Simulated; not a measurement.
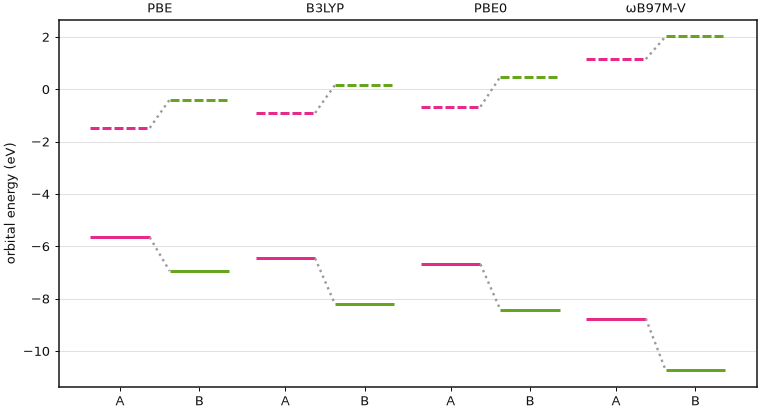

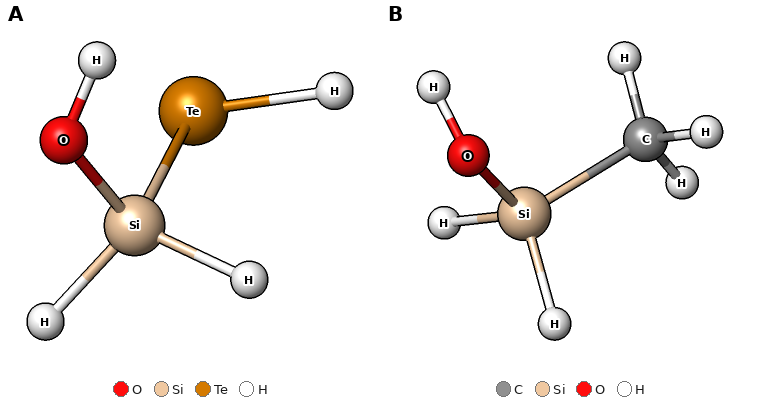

One change: A, SiH₄TeO (SMILES O[SiH2][TeH]), becomes B, CH₆OSi (SMILES C[SiH2]O). TeH on Si is replaced by CH₃. HOMO (solid) and LUMO (dashed) computed in def2-TZVPP at PBE0-D4/def2-TZVP geometries, both minima by their frequencies, gas phase. Empty levels above zero depend strongly on the basis.

Question: What does the change do to HOMO and LUMO?

Answer: PBE: the HOMO falls by 1.28 eV, the LUMO rises by 1.08 eV, and the separation goes from 4.18 to 6.55 eV. B3LYP: the HOMO falls by 1.75 eV, the LUMO rises by 1.07 eV, and the separation goes from 5.55 to 8.37 eV. PBE0: the HOMO falls by 1.74 eV, the LUMO rises by 1.14 eV, and the separation goes from 6.02 to 8.90 eV. ωB97M-V: the HOMO falls by 1.98 eV, the LUMO rises by 0.87 eV, and the separation goes from 9.91 to 12.75 eV.

Question: Do the functionals agree on the effect?

Answer: They agree on the direction for both levels; the HOMO shift lies between −1.98 and −1.28 eV and the LUMO shift between 0.87 and 1.14 eV, while the separations themselves differ by up to 6.2 eV between functionals.

Known limits of this run: core potentials past krypton; spin-orbit coupling is left out, and with Te it can shift these values.
